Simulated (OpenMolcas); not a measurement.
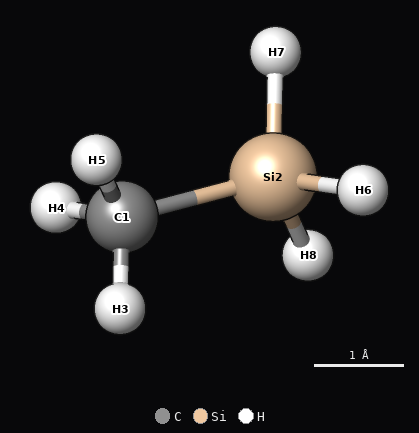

**Figure 1.** The input geometry (ball-and-stick view, seen at a tilt; atoms are numbered from 1 in the order of the input). Bond lengths as drawn: C–H 1.09 Å, C–Si 1.87 Å and H–Si 1.49 Å.

Run report: CH6Si, excited-state calculation (part 1 of 3)

CH6Si, computed with CASPT2/ANO-L-VDZP (OpenMolcas 26.06).

The geometry comes from this level: PBE0-D4/def2-TZVP.

**The input**
```
>>> EXPORT MOLCAS_PRINT=2
&GATEWAY
XBAS
C.ANO-L-VDZP
Si.ANO-L-VDZP
H.ANO-L-VDZP
End of Basis
ZMAT
C1
Si2 1 1.870687
H3 1 1.092228 2 110.80189
H4 1 1.092235 3 108.10966 2 121.59509
H5 1 1.092237 3 108.10933 4 116.80952
H6 2 1.488108 1 110.7078 3 -59.98094
H7 2 1.488112 6 108.20723 1 121.48456
H8 2 1.488111 6 108.20759 7 117.03026
End of ZMAT
RICD
&SEWARD
&RASSCF
FileOrb=$CurrDir/step2.RasOrb
Spin=1
Nactel=4 0 0
Inactive=11
Ras2=4
CIRoot=3 3 1
OrbListing=Nothing
&CASPT2
Multistate=all
IPEA=0
Imaginary=0.2
```

Run on 1 thread of Arm Neoverse V1, 24 GiB of memory available, shared host.

Launch command:
```bash
export MOLCAS_MEM=1860
pymolcas step10.inp > step10.log
```

**Output**
```
--- Start Module: gateway ---

                                              &GATEWAY

                       available to each process: 1.9 GB of memory, 1 thread

++    Symmetry information:
      ---------------------

                    Character Table for C1

                             E
                    a        1  x, y, xy, Rz, z, xz, Ry, yz, Rx, I
--

++    Basis set information:
      ----------------------

      Basis set label: C.ANO-L...3S2P1D.

      Electronic valence basis set:
      ------------------
      Associated Effective Charge   6.000000 au
      Associated Actual Charge      6.000000 au
      Nuclear Model: Point charge

      Shell  nPrim  nBasis  Cartesian Spherical Contaminant
         s      14       3        X
         p       9       2        X
         d       4       1                 X

      Basis set label: SI.ANO-L...4S3P1D.

      Electronic valence basis set:
      ------------------
      Associated Effective Charge  14.000000 au
      Associated Actual Charge     14.000000 au
      Nuclear Model: Point charge

      Shell  nPrim  nBasis  Cartesian Spherical Contaminant
         s      17       4        X
         p      12       3        X
         d       5       1                 X

      Basis set label: H.ANO-L...2S1P.

      Electronic valence basis set:
      ------------------
      Associated Effective Charge   1.000000 au
      Associated Actual Charge      1.000000 au
      Nuclear Model: Point charge

      Shell  nPrim  nBasis  Cartesian Spherical Contaminant
         s       8       2        X
         p       4       1        X
--

++    Molecular structure info:
      -------------------------

                    ************************************************
                    **** Cartesian Coordinates / bohr, angstrom ****
                    ************************************************

     Center  Label                x              y              z                     x              y              z
        1      C1               0.000000       0.000000       0.000000              0.000000       0.000000       0.000000
        2      SI2              0.000000       0.000000       3.535086              0.000000       0.000000       1.870687
        3      H3               1.929467       0.000000      -0.733009              1.021030       0.000000      -0.387891
        4      H4              -0.964764       1.670989      -0.732956             -0.510531       0.884249      -0.387864
        5      H5              -0.964759      -1.670990      -0.732972             -0.510529      -0.884250      -0.387872
        6      H6               1.315979      -2.277592       4.529457              0.696386      -1.205250       2.396885
        7      H7              -2.630469      -0.000886       4.529408             -1.391984      -0.000469       2.396860
        8      H8               1.314456       2.278494       4.529422              0.695580       1.205727       2.396867

                    ***************************************
                    *    InterNuclear Distances / bohr    *
                    ***************************************

               1 C1            2 SI2           3 H3            4 H4            5 H5            6 H6
    1 C1       0.000000
    2 SI2      3.535086        0.000000
    3 H3       2.064012        4.683959        0.000000
    4 H4       2.064025        4.683926        3.341972        0.000000
    5 H5       2.064029        4.683939        3.341968        3.341979        0.000000
    6 H6       5.237863        2.812117        5.766917        6.963194        5.767398        0.000000
    7 H7       5.237834        2.812124        6.963192        5.767340        5.766843        4.556077
    8 H8       5.237842        2.812122        5.767404        5.766848        6.963191        4.556086

               7 H7            8 H8
    7 H7       0.000000
    8 H8       4.556095        0.000000

                    *******************************************
                    *    InterNuclear Distances / angstrom    *
                    *******************************************

               1 C1            2 SI2           3 H3            4 H4            5 H5            6 H6
    1 C1       0.000000
    2 SI2      1.870687        0.000000
    3 H3       1.092228        2.478645        0.000000
    4 H4       1.092235        2.478627        1.768496        0.000000
    5 H5       1.092237        2.478634        1.768494        1.768499        0.000000
    6 H6       2.771758        1.488108        3.051721        3.684764        3.051976        0.000000
    7 H7       2.771742        1.488112        3.684763        3.051945        3.051682        2.410972
    8 H8       2.771747        1.488111        3.051979        3.051684        3.684762        2.410977

               7 H7            8 H8
    7 H7       0.000000
    8 H8       2.410981        0.000000

                    **************************************
                    *    Valence Bond Angles / degree    *
                    **************************************
                          Atom centers                 Phi
                      3 H3       1 C1       4 H4       108.11
                      3 H3       1 C1       5 H5       108.11
                      4 H4       1 C1       5 H5       108.11
                      6 H6       2 SI2      7 H7       108.21
                      6 H6       2 SI2      8 H8       108.21
                      7 H7       2 SI2      8 H8       108.21
--

            Nuclear Potential Energy             62.84866565 au

--- Stop Module: gateway /rc=_RC_ALL_IS_WELL_ ---

--- Start Module: seward ---

                                              &SEWARD

                       available to each process: 1.9 GB of memory, 1 thread

               SEWARD will generate:
                  Multipole Moment integrals up to order  2
                  Kinetic Energy integrals
                  Nuclear Attraction integrals (point charge)
                  One-Electron Hamiltonian integrals
                  Velocity integrals
                  Orbital angular momentum around ( -0.0000   0.0000   2.3983 )
                  Velocity quadrupole around ( -0.0000   0.0000   2.3983 )
                  RI decomposed two-electron repulsion integrals stored Cholesky style
                   - acCD auxiliary basis
                   - CD Threshold:   1.00E-04

                   Integrals are discarded if absolute value <: 1.00E-14
                   Integral cutoff threshold is set to       <: 1.00E-16

            Nuclear Potential Energy             62.84866565 au

      Basis set specifications :
      Symmetry species         a
      Basis functions           62

--- Stop Module: seward /rc=_RC_ALL_IS_WELL_ ---
--- Module seward spent 1 second ---

--- Start Module: rasscf ---

                                              &RASSCF

                       available to each process: 1.9 GB of memory, 1 thread

      Header of the ONEINT file:
      --------------------------

      OrdInt status: non-squared

      Cartesian coordinates in angstrom:
      -----------------------------------------------------
      No.  Label        X            Y            Z
      -----------------------------------------------------
       1   C1         0.00000000   0.00000000   0.00000000
       2   SI2        0.00000000   0.00000000   1.87068700
       3   H3         1.02102998   0.00000000  -0.38789145
       4   H4        -0.51053128   0.88424932  -0.38786370
       5   H5        -0.51052863  -0.88424976  -0.38787182
       6   H6         0.69638604  -1.20524990   2.39688524
       7   H7        -1.39198398  -0.00046868   2.39685968
       8   H8         0.69558011   1.20572688   2.39686696
      -----------------------------------------------------
      Nuclear repulsion energy =   62.84866565

++    Wave function specifications:
      -----------------------------

      Number of closed shell electrons          22
      Number of electrons in active shells       4
      Max number of holes in RAS1 space          0
      Max nr of electrons in RAS3 space          0
      Number of inactive orbitals               11
      Number of active orbitals                  4
      Number of secondary orbitals              47
      Spin quantum number                      0.0
      State symmetry                             1
--

++    Orbital specifications:
      -----------------------

      Symmetry species                           1
                                                 a
      Frozen orbitals                            0
      Inactive orbitals                         11
      Active orbitals                            4
      RAS1 orbitals                              0
      RAS2 orbitals                              4
      RAS3 orbitals                              0
      Secondary orbitals                        47
      Deleted orbitals                           0
      Number of basis functions                 62
--

++    CI expansion specifications:
      ----------------------------

      Number of CSFs                            20
      Number of spin combinations               21
      Number of determinants                    36
      Number of root(s) required                 3
      Root chosen for geometry opt.              3
      CI roots used                              1     2     3
      weights                                0.333 0.333 0.333
      highest root included in the CI            3
      max. size of the explicit Hamiltonian     20
--

++    Optimization specifications:
      ----------------------------

      RASSCF algorithm: LK RI/DF
      Maximum number of macro iterations       200
      Maximum number of SX iterations          100
      Threshold for RASSCF energy            1.000E-08
      Threshold for max MO rotation          1.000E-01
      Threshold for max BLB element          1.000E-04
      Level shift parameter                  5.000E-01
      Make Quasi-Newton update
--

      The MO-coefficients are taken from the file:
      step2.RasOrb
      Title: RASSCF average (pseudo-natural) orbitals

      Total molecular charge    0.00

      ************************************************************************************************************************
      *                                            Wave function control section                                             *
      ************************************************************************************************************************

                                         RASSCF iterations: Energy and convergence statistics
                                         ----------------------------------------------------

          iter iter root      energy       change     param      element    value   shift minimum  type update hh:mm:ss
 Nr of preliminary CI iterations:   1
        1   1  101    0  -329.79203441    0.00E+00  -1.38E-01*  15  61 1  8.58E-02*  0.64   0.00    SX    NO    0:00:00
        2   1   49    0  -329.91778453   -1.26E-01*  9.78E-02   15  27 1 -4.60E-02*  0.50   0.00    SX    NO    0:00:00
        3   1   17    0  -329.98233670   -6.46E-02* -1.02E-01*   7  12 1 -3.05E-02*  0.41   0.00    SX    NO    0:00:00
        4   1   12    0  -330.01922186   -3.69E-02* -9.41E-02    7  12 1 -2.30E-02*  0.36   0.00    SX    NO    0:00:00
        5   1   13    0  -330.03961077   -2.04E-02* -8.88E-02   14  17 1 -1.70E-02*  0.32   2.50    LS   YES    0:00:00
        6   1   20    0  -330.05233915   -1.27E-02* -6.92E-02   15  16 1 -1.41E-02*  0.30   2.09    LS   YES    0:00:00
        7   1   20    0  -330.05707975   -4.74E-03* -8.23E-02   15  16 1 -1.19E-02*  0.29   1.45    QN   YES    0:00:00
        8   1   17    0  -330.06142186   -4.34E-03* -8.90E-02   15  16 1 -1.04E-02*  0.29   2.50    LS   YES    0:00:00
        9   1   19    0  -330.06402621   -2.60E-03* -1.04E-01*  15  16 1 -8.54E-03*  0.28   1.62    QN   YES    0:00:00
       10   1   18    0  -330.06726507   -3.24E-03* -1.10E-01*  15  16 1 -6.88E-03*  0.28   2.50    LS   YES    0:00:00
       11   1   22    0  -330.06909715   -1.83E-03* -9.22E-02   14  21 1 -5.11E-03*  0.27   1.57    QN   YES    0:00:00
       12   1   22    0  -330.07130958   -2.21E-03* -1.00E-01   14  34 1 -6.83E-03*  0.27   2.50    LS   YES    0:00:00
       13   1   23    0  -330.07270268   -1.39E-03*  8.27E-02   14  34 1 -8.94E-03*  0.26   1.75    QN   YES    0:00:00
       14   1   24    0  -330.07453750   -1.83E-03*  8.16E-02   14  34 1 -5.98E-03*  0.26   2.34    LS   YES    0:00:00
       15   1   20    0  -330.07540276   -8.65E-04* -2.97E-02   15  27 1 -3.35E-03*  0.26   1.37    QN   YES    0:00:00
       16   1   23    0  -330.07631471   -9.12E-04* -3.18E-02   14  22 1  2.53E-03*  0.26   2.26    LS   YES    0:00:00
       17   1   21    0  -330.07671782   -4.03E-04* -2.11E-02   14  34 1  4.43E-03*  0.26   1.18    QN   YES    0:00:00
       18   1   20    0  -330.07716666   -4.49E-04* -2.79E-02   14  34 1  3.42E-03*  0.26   2.50    LS   YES    0:00:00
       19   1   21    0  -330.07746524   -2.99E-04* -2.36E-02   14  34 1  2.08E-03*  0.26   1.38    QN   YES    0:00:00
       20   1   20    0  -330.07767700   -2.12E-04* -1.88E-02    7  12 1  1.37E-03*  0.26   1.86    LS   YES    0:00:00
       21   1   20    0  -330.07773354   -5.65E-05* -6.26E-03    7  12 1  1.31E-03*  0.26   1.07    QN   YES    0:00:00
       22   1   20    0  -330.07780361   -7.01E-05* -8.94E-03    7  12 1  9.44E-04*  0.26   2.50    LS   YES    0:00:00
       23   1   20    0  -330.07784431   -4.07E-05*  9.89E-03    9  36 1  8.66E-04*  0.26   1.08    QN   YES    0:00:00
       24   1   19    0  -330.07787496   -3.06E-05*  1.70E-02   12  34 1  4.92E-04*  0.26   2.31    QN   YES    0:00:00
       25   1   19    0  -330.07791571   -4.07E-05* -1.99E-02    7  13 1 -5.10E-04*  0.26   1.60    QN   YES    0:00:00
       26   1   20    0  -330.07794889   -3.32E-05* -4.68E-02    7  13 1 -5.57E-04*  0.26   2.50    QN   YES    0:00:00
       27   1   20    0  -330.07801625   -6.74E-05* -6.59E-02    7  17 1  7.66E-04*  0.26   1.96    QN   YES    0:00:00
       28   1   20    0  -330.07810162   -8.54E-05* -7.72E-02   12  34 1 -9.14E-04*  0.26   1.86    QN   YES    0:00:00
       29   1   23    0  -330.07820689   -1.05E-04* -8.50E-02   14  24 1 -1.14E-03*  0.26   1.98    QN   YES    0:00:00
       30   1   22    0  -330.07834387   -1.37E-04* -8.61E-02   14  24 1 -1.39E-03*  0.26   2.14    QN   YES    0:00:00
       31   1   22    0  -330.07850735   -1.63E-04* -8.00E-02   14  24 1 -1.34E-03*  0.26   2.16    QN   YES    0:00:00
       32   1   23    0  -330.07866950   -1.62E-04* -7.61E-02   15  24 1  1.14E-03*  0.26   2.14    QN   YES    0:00:00
       33   1   22    0  -330.07881512   -1.46E-04* -6.65E-02   15  24 1  1.20E-03*  0.26   2.16    LS   YES    0:00:00
       34   1   23    0  -330.07887099   -5.59E-05* -3.11E-02   15  22 1 -1.43E-03*  0.26   1.33    QN   YES    0:00:00
       35   1   23    0  -330.07895931   -8.83E-05* -4.01E-02   15  22 1 -1.21E-03*  0.26   2.50    LS   YES    0:00:00
       36   1   22    0  -330.07902993   -7.06E-05* -3.94E-02   15  22 1 -9.29E-04*  0.26   1.96    QN   YES    0:00:00
       37   1   19    0  -330.07910259   -7.27E-05*  3.18E-02   14  24 1  8.16E-04*  0.26   1.74    QN   YES    0:00:00
       38   1   19    0  -330.07914765   -4.51E-05*  3.35E-02   14  24 1  6.37E-04*  0.26   1.82    QN   YES    0:00:00
       39   1   19    0  -330.07918186   -3.42E-05*  2.54E-02   15  24 1 -4.67E-04*  0.26   1.82    QN   YES    0:00:00
       40   1   19    0  -330.07920639   -2.45E-05*  1.47E-02   14  26 1  4.54E-04*  0.26   1.66    QN   YES    0:00:00
       41   1   19    0  -330.07922104   -1.46E-05*  8.18E-03   14  19 1 -3.45E-04*  0.26   1.74    QN   YES    0:00:00
       42   1   18    0  -330.07923263   -1.16E-05*  1.39E-02    7  13 1  3.00E-04*  0.26   1.97    QN   YES    0:00:00
       43   1   19    0  -330.07924619   -1.36E-05* -2.46E-02   14  16 1 -2.96E-04*  0.26   2.16    QN   YES    0:00:00
       44   1   19    0  -330.07926567   -1.95E-05* -3.65E-02   14  26 1 -4.86E-04*  0.26   2.21    QN   YES    0:00:00
       45   1   22    0  -330.07929373   -2.81E-05* -4.79E-02   14  26 1 -7.09E-04*  0.26   2.13    QN   YES    0:00:00
       46   1   22    0  -330.07932881   -3.51E-05* -4.50E-02   14  26 1 -7.72E-04*  0.26   1.94    QN   YES    0:00:00
       47   1   22    0  -330.07936277   -3.40E-05*  2.71E-02   14  26 1 -5.93E-04*  0.26   1.75    QN   YES    0:00:00
       48   1   19    0  -330.07938704   -2.43E-05* -7.88E-03   14  16 1 -3.60E-04*  0.26   1.59    QN   YES    0:00:00
       49   1   19    0  -330.07939889   -1.18E-05*  3.32E-03    8  12 1 -3.23E-04*  0.26   1.47    QN   YES    0:00:00
       50   1   18    0  -330.07940383   -4.94E-06*  3.19E-03    8  12 1 -2.63E-04*  0.26   1.66    QN   YES    0:00:00
       51   1   17    0  -330.07940708   -3.26E-06* -4.12E-03   14  19 1 -1.74E-04*  0.26   1.70    QN   YES    0:00:00
       52   1   17    0  -330.07940942   -2.34E-06*  5.50E-03   14  19 1 -1.60E-04*  0.26   1.76    QN   YES    0:00:00
       53   1   17    0  -330.07941140   -1.97E-06*  6.97E-03    8  13 1  1.55E-04*  0.26   1.88    QN   YES    0:00:00
       54   1   17    0  -330.07941360   -2.21E-06*  1.07E-02    8  13 1  2.05E-04*  0.26   2.08    QN   YES    0:00:00
       55   1   18    0  -330.07941690   -3.29E-06*  1.60E-02    8  13 1  2.30E-04*  0.26   2.14    QN   YES    0:00:00
       56   1   18    0  -330.07942187   -4.97E-06*  2.02E-02    7  16 1 -2.22E-04*  0.26   2.07    QN   YES    0:00:00
```

Time and hardware: the OpenMolcas run behind this (8 atoms in its input) needed 11 s of wall time on one thread of Arm Neoverse V1. The machine was shared with other jobs.
